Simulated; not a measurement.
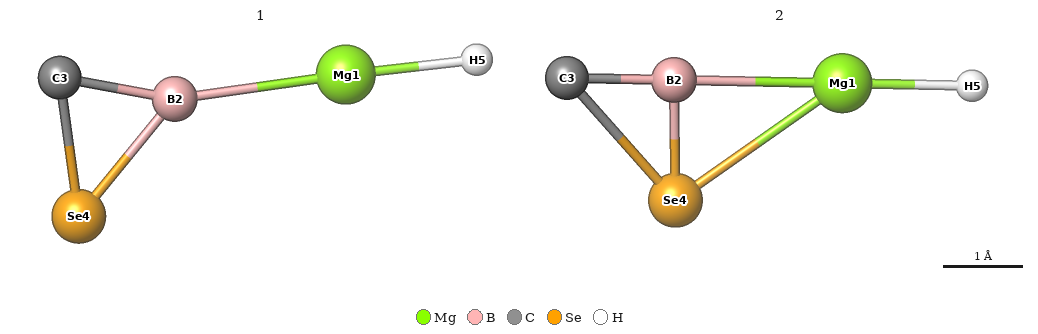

Two geometries of CHBMgSe, drawn at one scale. One is the start of a relaxation, the other its converged end. The picture is a ball-and-stick view, seen at a tilt.

Method: RKS PBE-D4/def2-SVP. Settings: force threshold 0.03 eV/Å; at most 250 steps.

Question: Which of the two is the end point?

Answer: Structure 1 is the relaxed one. After 10 accepted moves (11 points after the start) the energy has fallen by 290.3 kJ/mol. Largest force component: 10 eV/Å at the start, 0.029 eV/Å at the end. The line search rejected the trial step at point 10 of the run, counted from 0. The largest move after the best rigid fit is that of Se4, 1.02 Å. By element the largest moves are Se 1.02 Å, H 0.45 Å, B 0.37 Å, Mg 0.31 Å, C 0.15 Å. Near-neighbour distances that change, for instance: Mg1–Se4 2.610 → 3.871 Å, C3–Se4 2.251 → 1.909 Å, B2–Se4 1.631 → 1.959 Å, B2–C3 1.401 → 1.548 Å. Bonds break, among them: Mg1–Se4 (2.61 → 3.87 Å). Among the angles between lasting bonds that change: Mg1–B2–Se4 84.4° → 134.3°, C3–B2–Se4 95.6° → 64.7°, B2–C3–Se4 46.1° → 68.1°. Cost: 23 s on 2 threads of Arm Neoverse V2, on a shared host.
